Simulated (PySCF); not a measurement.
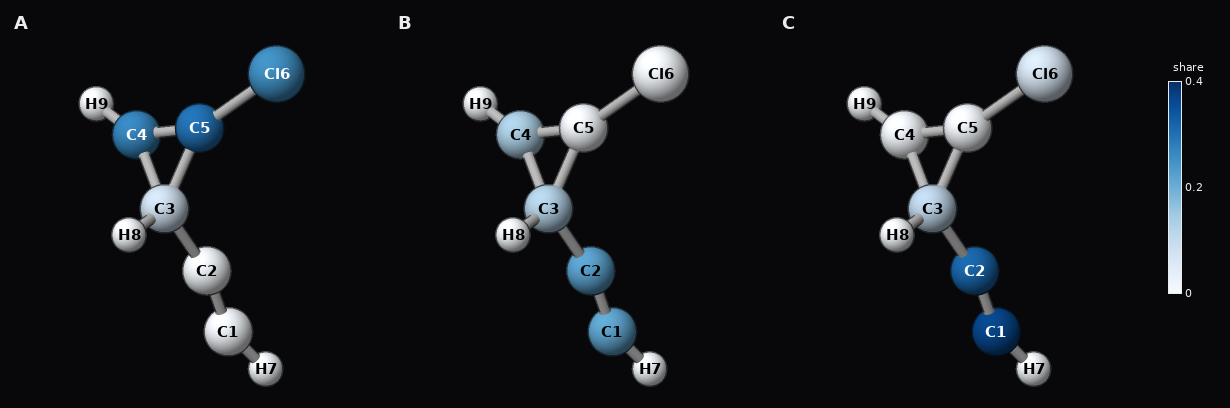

Each panel colours the atoms by their Löwdin share in one orbital (up to four of the largest shares; other atoms are shown as zero). Geometry: a distorted geometry made from a computed GFN2-xTB structure, not a minimum. Computed with ωB97X-D/def2-SVPD (PySCF 2.14.0).

The panels show the HOMO−2, HOMO, LUMO, in some order. Which is which?

A: LUMO, 1.12 eV; C5 0.30, C4 0.27, Cl6 0.25, C3 0.07
B: HOMO−2, −9.93 eV; C2 0.22, C1 0.21, C4 0.13, C3 0.12
C: HOMO, −9.46 eV; C1 0.36, C2 0.31, C3 0.10, Cl6 0.06

The TDDFT wB97X-D/def2-SVPD run behind this (9 atoms in its input) took 11 s (wall time) on one thread (processor not recorded).
